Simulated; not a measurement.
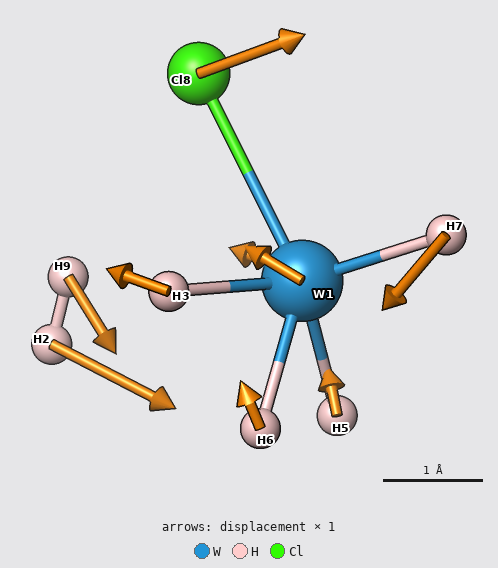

A relaxation of WH7Cl. The starting structure is drawn; orange arrows show the displacements, at their true length. The two geometries are superimposed by the best rigid fit.

Style: ball-and-stick. Shown at a tilt.

The run was meant to prepare an end point of a later path (reaction) calculation, from a guessed geometry; whether the relaxed structure still is that end point isn't judged here.

Theory: RKS BHLYP/def2-SVP. (no spin polarisation; force threshold 0.03 eV/Å; at most 50 steps)

Question: What happened in the run?

Answer: After 15 geometry steps the energy has fallen by 1.394 eV. The largest force component goes from 1.1 to 0.017 eV/Å. The largest move after the best rigid fit is that of an H atom, 1.53 Å. By element the largest moves are H 1.53 Å, Cl 1.29 Å, W 0.73 Å. Some distances before and after: H–W 2.916 → 1.853 Å, H–W 2.635 → 1.845 Å, H–H 0.718 → 0.853 Å, Cl–W 2.374 → 2.293 Å. New bonds form, among them: H–W (2.63 → 1.84 Å), H–W (2.92 → 1.85 Å). Among the angles between lasting bonds that change: H–W–H 106.9° → 58.6°, H–W–H 106.3° → 58.6°, H–W–Cl 77.0° → 104.1°. Cost: 61 s on 1 thread of Arm Neoverse V2, with other jobs on the host, peak memory 0.16 GiB.

Limits of the set-up: the start holds two separate molecules, 2.3 Å apart at their closest, whose relative position is a soft coordinate and is computed without a dispersion correction.
